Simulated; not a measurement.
**Single-point calculation of BSiH3OF2**

The run: single-point calculation of BSiH3OF2. Method and program: B3LYP/pcseg-1, RKS.

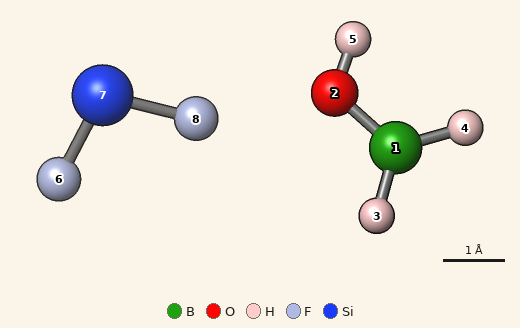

Figure 1. The structure (ball-and-stick view, seen on its broad side; atoms are numbered from 1 in the order of the input). Bond lengths as drawn: B–H 1.20 Å, B–O 1.35 Å, F–Si 1.60 Å and H–O 0.96 Å.

## Key numbers

- outcome: converged
- total energy: −591.116817 hartree
- basis functions: 89
- SCF solution under orbital rotations: stable
- hardware: 1 thread of Intel Xeon @ 2.50GHz (Skylake/Cascade Lake), 189 GiB of memory available, shared host
- wall time: 5.7 s
- peak memory: 0.16 GiB

## Input
```yaml
crystal:
  periodic: [false, false, false]
  atoms:
    - {symbol: B, position_ang: [-0.236600, -0.338080, 0.082980]}
    - {symbol: O, position_ang: [0.403500, 0.816520, 0.354180]}
    - {symbol: H, position_ang: [-0.830300, -0.850780, 0.986080]}
    - {symbol: H, position_ang: [-0.200600, -0.814180, -1.019820]}
    - {symbol: H, position_ang: [0.864000, 1.186520, -0.403420]}
    - {symbol: F, position_ang: [-0.819890, 3.497380, 4.134180]}
    - {symbol: Si, position_ang: [0.407350, 3.464970, 3.105760]}
    - {symbol: F, position_ang: [-0.149300, 2.433040, 2.014830]}
basis:
  gaussian:
    orbitals: pcseg-1.json
hamiltonian:
  xc: {name: B3LYP}
```

Launch command:
```bash
dft run input.yaml --threads 1 --pin off --max-ram 2610MiB --events-out events.jsonl --progress --plain --runs-dir runs
```

## What the program printed
```
Functional definition: B3LYP
  name "B3LYP"
  parameter a0 = 0.2
  parameter ax = 0.72
  parameter ac = 0.81
  exchange = (1 - a0 - ax)*slater_x + ax*b88_x + a0*exact_x
  correlation = (1 - ac)*vwn_rpa_c + ac*lyp_c
857 factors; integrals over basis functions are off by at most 1.0e-3 eV
mean field evaluation 1: about -16077.7543 eV, gradient 6.6e1 eV
mean field evaluation 2: about -16060.7435 eV, gradient 1.2e2 eV
mean field evaluation 4: about -16084.9277 eV, gradient 4.6e0 eV
mean field evaluation 8: about -16085.1068 eV, gradient 6.3e-1 eV
mean field evaluation 16: about -16085.1078 eV, gradient 6.1e-5 eV
mean field -16085.10776013 eV, -591.1168073070 hartree, gradient 6.1e-5 eV, S^2 0.000000; 0 other end points of the search recorded, 0 dependent functions left out
reference -16085.10803696 eV, -591.1168174803 hartree; 24, 24 occupied and 65, 65 virtual orbitals, 857 factors
Total energy: -16085.10803696 eV, -591.1168174803 hartree
```
